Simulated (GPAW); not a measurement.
# Geometry relaxation of C₂H₃B (part 2 of 5)

C₂H₃B; C09-vdW/szp(dzp), scalar-relativistic datasets (GPAW 26.7.0). The atoms were displaced at random from an optimised geometry.

Geometry of the input (Å):
```
B  -1.0152  0.5354  -0.3835
C  0.3541  -0.3014  0.0806
C  1.1426  -0.8919  0.5408
H  -1.8164  0.0860  -0.8436
H  -0.7759  1.8445  -0.3032
H  1.7801  -1.4759  0.7389
```

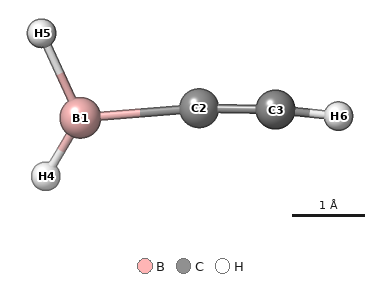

Fig. 1: The structure as given in the input (ball-and-stick view, seen at a tilt; atoms are numbered from 1 in the order of the input).

### What the program printed, continued
```
SCF iterations
|iter     |     time |      energy | eigst |  dens |
|---------|----------|-------------|-------|-------|
|iter:   1| 00:00:30 |  -18.157319 |      c|       |
|iter:   2| 00:00:35 |  -18.011333 |      c| -0.75 |
|iter:   3| 00:00:41 |  -17.390164 |      c| -0.78 |
|iter:   4| 00:00:46 |  -17.395892 |      c| -1.39 |
|iter:   5| 00:00:52 |  -17.396885c|      c| -1.89 |
|iter:   6| 00:00:58 |  -17.395978c|      c| -2.24 |
|iter:   7| 00:01:04 |  -17.395952c|      c| -2.96 |
|iter:   8| 00:01:10 |  -17.395952c|      c| -3.78 |
|iter:   9| 00:01:15 |  -17.395952c|      c| -4.32c|

Converged in 9 steps
SCF loop duration: 45.368 s (5.041 s/step)
Energy contributions relative to reference atoms: (reference = -2762.216285)

Energy contributions:
  Kinetic:          14.476227
  Coulomb:         -13.552605
  Zero:              0.126035
  External:          0.000000
  Xc:              -18.445608
  Entropy:          -0.000000
  Spinorbit:         0.000000
  ----------------------------
  Free energy:     -17.395952
  Extrapolated:    -17.395952

dipole moment: (-0.043434, -0.021084, 0.021344)  # |e|*Ang

Fermi level: -7.566
Eigenvalues  # (at kpt = [0.000, 0.000, 0.000])
| band index |      eig [eV] | occ [0-2] |
|------------|---------------|-----------|
|          0 |       -21.781 |     2.000 |
|          1 |       -16.318 |     2.000 |
|          2 |       -15.160 |     2.000 |
|          3 |       -11.948 |     2.000 |
|          4 |       -10.442 |     2.000 |
|          5 |        -9.680 |     2.000 |
|          6 |        -9.113 |     2.000 |
|          7 |        -5.166 |     0.000 |
|          8 |        -0.700 |     0.000 |
|          9 |         0.140 |     0.000 |
|         10 |         2.419 |     0.000 |
|         11 |         2.854 |     0.000 |
|         12 |         7.740 |     0.000 |

Gap: 3.947 eV
Transition (v -> c):
  (s=0, k=0, n=6, [0.00, 0.00, 0.00]) -> (s=0, k=0, n=7, [0.00, 0.00, 0.00])
No difference between direct/indirect transitions
vacuum-level: 0.000  # V

Forces  # eV/Ang
|         x |         y |         z |
|-----------|-----------|-----------|
|   9.80562 |   4.29013 |   4.20336 |  # B    0
| -19.34838 |  13.52886 | -10.07217 |  # C    1
|   5.57101 |  -2.20143 |   5.79852 |  # C    2
|  -7.42816 |  -4.20466 |  -3.94210 |  # H    3
|  -0.48123 |  -0.70856 |   0.06572 |  # H    4
|  11.86557 | -10.71239 |   3.93846 |  # H    5

Force computation time: 0.257  # s
      Step     Time          Energy          fmax
FIRE:    0 00:01:16      -17.395952       25.667849
         .-------------------------------.
        /|                               |
       / |                               |
      /  |                               |
     /   |                               |
    /    |                               |
   /     |                               |
  /      |                               |
 *       |                               |
 |       |                               |
 |       |                               |
 |       |          H                    |
 |       |         B C C H               |
 |       |      H                        |
 |       |                               |
 |       |                               |
 |       .-------------------------------.
 |      /                               /
 |     /                               /
 |    /                               /
 |   /                               /
 |  /                               /
 | /                               /
 |/                               /
 *-------------------------------*

Atoms  # Å, Bohr magnetons
|   | symbol |        x |        y |        z |    initial magnetic moments |
|---|--------|----------|----------|----------|-----------------------------|
| 0 |      B | 5.559079 | 6.875658 | 6.192911 | ( 0.0000,  0.0000,  0.0000) |
| 1 |      C | 6.761496 | 6.091742 | 6.575295 | ( 0.0000,  0.0000,  0.0000) |
| 2 |      C | 7.692640 | 5.411199 | 7.126342 | ( 0.0000,  0.0000,  0.0000) |
| 3 |      H | 4.659230 | 6.377632 | 5.686185 | ( 0.0000,  0.0000,  0.0000) |
| 4 |      H | 5.739495 | 8.156144 | 6.249526 | ( 0.0000,  0.0000,  0.0000) |
| 5 |      H | 8.366171 | 4.778480 | 7.313795 | ( 0.0000,  0.0000,  0.0000) |

Unit cell  # Å
| periodic |         x |         y |         z |   lengths |    angles |
|----------|-----------|-----------|-----------|-----------|-----------|
|       no | 13.000000 |  0.000000 |  0.000000 | 13.000000 | 90.000000 |
|       no |  0.000000 | 13.000000 |  0.000000 | 13.000000 | 90.000000 |
|       no |  0.000000 |  0.000000 | 13.000000 | 13.000000 | 90.000000 |

Initialization done in: 6.608 s

convergence criteria:
- Maximum [total energy] change in last 3 cyles: 0.0005 eV / valence electron
- Maximum integral of absolute [dens]ity change: 0.0001 electrons / valence electron
- Maximum integral of absolute [eigenst]ate change: 4e-08 eV^2 / valence electron
maximum number of iterations: 100

SCF iterations
|iter     |     time |      energy | eigst |  dens |
|---------|----------|-------------|-------|-------|
|iter:   1| 00:01:22 |  -20.877349 |      c|       |
|iter:   2| 00:01:29 |  -20.826715 |      c| -1.25 |
|iter:   3| 00:01:35 |  -20.699499 |      c| -1.30 |
|iter:   4| 00:01:41 |  -20.664722 |      c| -1.56 |
|iter:   5| 00:01:47 |  -20.649670 |      c| -1.78 |
|iter:   6| 00:01:52 |  -20.649188 |      c| -2.43 |
|iter:   7| 00:01:58 |  -20.649169c|      c| -3.07 |
|iter:   8| 00:02:03 |  -20.649169c|      c| -3.87 |
|iter:   9| 00:02:09 |  -20.649169c|      c| -4.33c|

Converged in 9 steps
SCF loop duration: 46.805 s (5.201 s/step)
Energy contributions relative to reference atoms: (reference = -2762.216285)

Energy contributions:
  Kinetic:          -9.845654
  Coulomb:           3.456181
  Zero:              0.113089
  External:          0.000000
  Xc:              -14.372786
  Entropy:          -0.000000
  Spinorbit:         0.000000
  ----------------------------
  Free energy:     -20.649169
  Extrapolated:    -20.649169

dipole moment: (0.135934, -0.141715, 0.088181)  # |e|*Ang

Fermi level: -7.211
Eigenvalues  # (at kpt = [0.000, 0.000, 0.000])
| band index |      eig [eV] | occ [0-2] |
|------------|---------------|-----------|
|          0 |       -20.781 |     2.000 |
|          1 |       -16.831 |     2.000 |
|          2 |       -14.831 |     2.000 |
|          3 |       -11.490 |     2.000 |
|          4 |       -10.429 |     2.000 |
|          5 |        -9.232 |     2.000 |
|          6 |        -8.338 |     2.000 |
|          7 |        -5.287 |     0.000 |
|          8 |        -2.452 |     0.000 |
|          9 |        -0.848 |     0.000 |
|         10 |         3.325 |     0.000 |
|         11 |         3.675 |     0.000 |
|         12 |         6.651 |     0.000 |

Gap: 3.050 eV
Transition (v -> c):
  (s=0, k=0, n=6, [0.00, 0.00, 0.00]) -> (s=0, k=0, n=7, [0.00, 0.00, 0.00])
No difference between direct/indirect transitions
vacuum-level: 0.000  # V

Forces  # eV/Ang
|        x |        y |        z |
|----------|----------|----------|
|  1.90582 |  2.84999 |  0.56977 |  # B    0
|  2.55850 | -2.23599 |  1.73086 |  # C    1
| -9.03596 |  8.29061 | -3.45981 |  # C    2
| -3.03961 | -1.55569 | -1.43632 |  # H    3
| -0.31132 |  0.01266 |  0.12053 |  # H    4
|  7.92134 | -7.35936 |  2.46376 |  # H    5

Force computation time: 0.257  # s
FIRE:    1 00:02:09      -20.649169       12.741787
         .-------------------------------.
        /|                               |
       / |                               |
      /  |                               |
     /   |                               |
    /    |                               |
   /     |                               |
  /      |                               |
 *       |                               |
 |       |                               |
 |       |                               |
 |       |          H                    |
 |       |         B C C H               |
 |       |      H                        |
 |       |                               |
 |       |                               |
 |       .-------------------------------.
 |      /                               /
 |     /                               /
 |    /                               /
 |   /                               /
 |  /                               /
 | /                               /
 |/                               /
 *-------------------------------*

Atoms  # Å, Bohr magnetons
|   | symbol |        x |        y |        z |    initial magnetic moments |
|---|--------|----------|----------|----------|-----------------------------|
| 0 |      B | 5.614710 | 6.912058 | 6.215279 | ( 0.0000,  0.0000,  0.0000) |
| 1 |      C | 6.689527 | 6.139390 | 6.540217 | ( 0.0000,  0.0000,  0.0000) |
| 2 |      C | 7.663715 | 5.450863 | 7.131800 | ( 0.0000,  0.0000,  0.0000) |
| 3 |      H | 4.607541 | 6.349360 | 5.659811 | ( 0.0000,  0.0000,  0.0000) |
| 4 |      H | 5.735462 | 8.153024 | 6.250544 | ( 0.0000,  0.0000,  0.0000) |
| 5 |      H | 8.467078 | 4.686136 | 7.346298 | ( 0.0000,  0.0000,  0.0000) |

Unit cell  # Å
| periodic |         x |         y |         z |   lengths |    angles |
|----------|-----------|-----------|-----------|-----------|-----------|
|       no | 13.000000 |  0.000000 |  0.000000 | 13.000000 | 90.000000 |
|       no |  0.000000 | 13.000000 |  0.000000 | 13.000000 | 90.000000 |
|       no |  0.000000 |  0.000000 | 13.000000 | 13.000000 | 90.000000 |

Initialization done in: 6.543 s

convergence criteria:
- Maximum [total energy] change in last 3 cyles: 0.0005 eV / valence electron
- Maximum integral of absolute [dens]ity change: 0.0001 electrons / valence electron
- Maximum integral of absolute [eigenst]ate change: 4e-08 eV^2 / valence electron
maximum number of iterations: 100

SCF iterations
|iter     |     time |      energy | eigst |  dens |
|---------|----------|-------------|-------|-------|
|iter:   1| 00:02:16 |  -21.178272 |      c|       |
|iter:   2| 00:02:22 |  -21.154903 |      c| -1.37 |
|iter:   3| 00:02:29 |  -21.116842 |      c| -1.43 |
|iter:   4| 00:02:36 |  -21.105674 |      c| -1.62 |
|iter:   5| 00:02:43 |  -21.099643 |      c| -1.90 |
|iter:   6| 00:02:49 |  -21.099583c|      c| -2.73 |
|iter:   7| 00:02:55 |  -21.099580c|      c| -3.26 |
|iter:   8| 00:03:00 |  -21.099580c|      c| -3.97 |
|iter:   9| 00:03:06 |  -21.099580c|      c| -4.72c|

Converged in 9 steps
SCF loop duration: 50.316 s (5.591 s/step)
Energy contributions relative to reference atoms: (reference = -2762.216285)

Energy contributions:
  Kinetic:         -15.513584
  Coulomb:           7.089450
  Zero:              0.114628
  External:          0.000000
  Xc:              -12.790074
  Entropy:          -0.000000
  Spinorbit:         0.000000
  ----------------------------
  Free energy:     -21.099580
  Extrapolated:    -21.099580

dipole moment: (0.281668, -0.257264, 0.140473)  # |e|*Ang

Fermi level: -7.211
Eigenvalues  # (at kpt = [0.000, 0.000, 0.000])
| band index |      eig [eV] | occ [0-2] |
|------------|---------------|-----------|
|          0 |       -20.439 |     2.000 |
|          1 |       -16.665 |     2.000 |
|          2 |       -14.098 |     2.000 |
|          3 |       -11.014 |     2.000 |
|          4 |       -10.334 |     2.000 |
|          5 |        -9.216 |     2.000 |
|          6 |        -7.977 |     2.000 |
|          7 |        -5.355 |     0.000 |
|          8 |        -2.823 |     0.000 |
|          9 |        -0.478 |     0.000 |
|         10 |         1.171 |     0.000 |
|         11 |         3.457 |     0.000 |
|         12 |         6.648 |     0.000 |

Gap: 2.622 eV
Transition (v -> c):
  (s=0, k=0, n=6, [0.00, 0.00, 0.00]) -> (s=0, k=0, n=7, [0.00, 0.00, 0.00])
No difference between direct/indirect transitions
vacuum-level: 0.000  # V

Forces  # eV/Ang
|        x |        y |        z |
|----------|----------|----------|
| -5.39580 |  3.43067 | -2.31060 |  # B    0
|  9.11307 | -6.74069 |  4.41971 |  # C    1
| -3.64955 |  2.86320 | -2.65710 |  # C    2
| -0.35502 |  0.02934 |  0.02172 |  # H    3
| -0.19203 |  0.94733 |  0.16074 |  # H    4
|  0.48983 | -0.52804 |  0.36057 |  # H    5

Force computation time: 0.257  # s
FIRE:    2 00:03:06      -21.099580       12.166300
         .-------------------------------.
        /|                               |
       / |                               |
      /  |                               |
     /   |                               |
    /    |                               |
   /     |                               |
  /      |                               |
 *       |                               |
 |       |                               |
 |       |                               |
 |       |          H                    |
 |       |         B C C H               |
 |       |      H                        |
 |       |                               |
 |       |                               |
 |       .-------------------------------.
 |      /                               /
 |     /                               /
 |    /                               /
 |   /                               /
 |  /                               /
 | /                               /
 |/                               /
 *-------------------------------*

Atoms  # Å, Bohr magnetons
|   | symbol |        x |        y |        z |    initial magnetic moments |
|---|--------|----------|----------|----------|-----------------------------|
| 0 |      B | 5.601220 | 6.920634 | 6.209503 | ( 0.0000,  0.0000,  0.0000) |
| 1 |      C | 6.712310 | 6.122539 | 6.551266 | ( 0.0000,  0.0000,  0.0000) |
| 2 |      C | 7.654591 | 5.458021 | 7.125158 | ( 0.0000,  0.0000,  0.0000) |
| 3 |      H | 4.606653 | 6.349433 | 5.659865 | ( 0.0000,  0.0000,  0.0000) |
| 4 |      H | 5.734982 | 8.155392 | 6.250946 | ( 0.0000,  0.0000,  0.0000) |
| 5 |      H | 8.468303 | 4.684816 | 7.347199 | ( 0.0000,  0.0000,  0.0000) |

Unit cell  # Å
| periodic |         x |         y |         z |   lengths |    angles |
|----------|-----------|-----------|-----------|-----------|-----------|
|       no | 13.000000 |  0.000000 |  0.000000 | 13.000000 | 90.000000 |
|       no |  0.000000 | 13.000000 |  0.000000 | 13.000000 | 90.000000 |
|       no |  0.000000 |  0.000000 | 13.000000 | 13.000000 | 90.000000 |

Initialization done in: 5.579 s

convergence criteria:
- Maximum [total energy] change in last 3 cyles: 0.0005 eV / valence electron
- Maximum integral of absolute [dens]ity change: 0.0001 electrons / valence electron
- Maximum integral of absolute [eigenst]ate change: 4e-08 eV^2 / valence electron
maximum number of iterations: 100

SCF iterations
|iter     |     time |      energy | eigst |  dens |
|---------|----------|-------------|-------|-------|
|iter:   1| 00:03:12 |  -21.553325 |      c|       |
|iter:   2| 00:03:17 |  -21.550182 |      c| -1.84 |
|iter:   3| 00:03:23 |  -21.544580 |      c| -1.91 |
|iter:   4| 00:03:28 |  -21.542728 |      c| -2.13 |
|iter:   5| 00:03:34 |  -21.542099c|      c| -2.41 |
|iter:   6| 00:03:39 |  -21.542089c|      c| -3.21 |
|iter:   7| 00:03:45 |  -21.542089c|      c| -3.92 |
|iter:   8| 00:03:51 |  -21.542089c|      c| -4.42c|

Converged in 8 steps
SCF loop duration: 38.754 s (4.844 s/step)
Energy contributions relative to reference atoms: (reference = -2762.216285)

Energy contributions:
  Kinetic:         -15.777338
  Coulomb:           7.078752
  Zero:              0.111482
  External:          0.000000
  Xc:
[... cut ...]
|
|iter:   3| 00:26:52 |  -22.006596c|      c| -3.72 |
|iter:   4| 00:26:59 |  -22.006596c|      c| -3.91 |
|iter:   5| 00:27:06 |  -22.006596c|      c| -4.23c|

Converged in 5 steps
SCF loop duration: 26.154 s (5.231 s/step)
Energy contributions relative to reference atoms: (reference = -2762.216285)

Energy contributions:
  Kinetic:         -22.804088
  Coulomb:          12.391707
  Zero:              0.103598
  External:          0.000000
  Xc:              -11.697813
  Entropy:          -0.000000
  Spinorbit:         0.000000
  ----------------------------
  Free energy:     -22.006596
  Extrapolated:    -22.006596

dipole moment: (0.197643, -0.167059, 0.084612)  # |e|*Ang

Fermi level: -7.211
Eigenvalues  # (at kpt = [0.000, 0.000, 0.000])
| band index |      eig [eV] | occ [0-2] |
|------------|---------------|-----------|
|          0 |       -20.460 |     2.000 |
|          1 |       -15.756 |     2.000 |
|          2 |       -13.914 |     2.000 |
|          3 |       -11.004 |     2.000 |
|          4 |       -10.092 |     2.000 |
|          5 |        -8.950 |     2.000 |
|          6 |        -8.213 |     2.000 |
|          7 |        -4.951 |     0.000 |
|          8 |        -1.994 |     0.000 |
|          9 |        -0.465 |     0.000 |
|         10 |         0.956 |     0.000 |
|         11 |         2.787 |     0.000 |
|         12 |         4.802 |     0.000 |

Gap: 3.262 eV
Transition (v -> c):
  (s=0, k=0, n=6, [0.00, 0.00, 0.00]) -> (s=0, k=0, n=7, [0.00, 0.00, 0.00])
No difference between direct/indirect transitions
vacuum-level: 0.000  # V
```

Time and hardware: the GPAW run behind this (6 atoms in its input) took 30 min of wall time on one thread of Arm Neoverse V1. The host was shared, so the time is rough.
